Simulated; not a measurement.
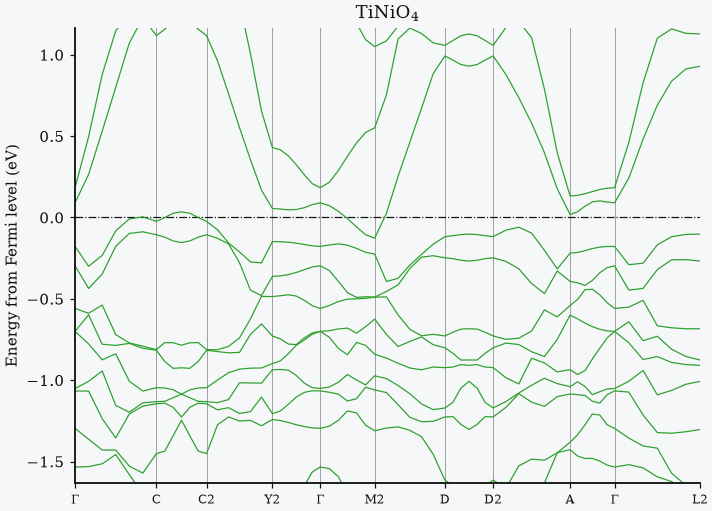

Describe the figure.

Band structure of TiNiO4, space group C2/m (No. 12), 12 atoms in the cell, a structure borrowed from another compound. Level of theory: DFT with r2SCAN, PAW plane waves, no spin polarisation, 6×6×3 k mesh, 500 eV cutoff, Fermi-Dirac smearing of 0.015 eV. Energies are counted from the Fermi level. The path runs straight from each named point to the next. The path has few k points, so lines between them are rough.

A metal: bands cross the Fermi level along this path. The last band that the electron count would fill rises to 0.04 eV above the Fermi level between C and C2, leaving holes there, and the next band dips to 0.13 eV below it at M2, holding electrons: an overlap of 0.16 eV, small enough to call it a semimetal. At Γ the nearest levels lie 0.18 eV below and 0.09 eV above the Fermi level.

The run has no spin polarisation, so a magnetic state may lie lower. The structure was built from a prototype or by substitution, so it need not be a known phase. The atoms aren't at rest in this cell (largest force 3.1 eV/Å), so the relaxed material can differ.

The run behind this (12 atoms in its input) needed 39 s of wall time on one thread (processor not recorded). The program was a development build.
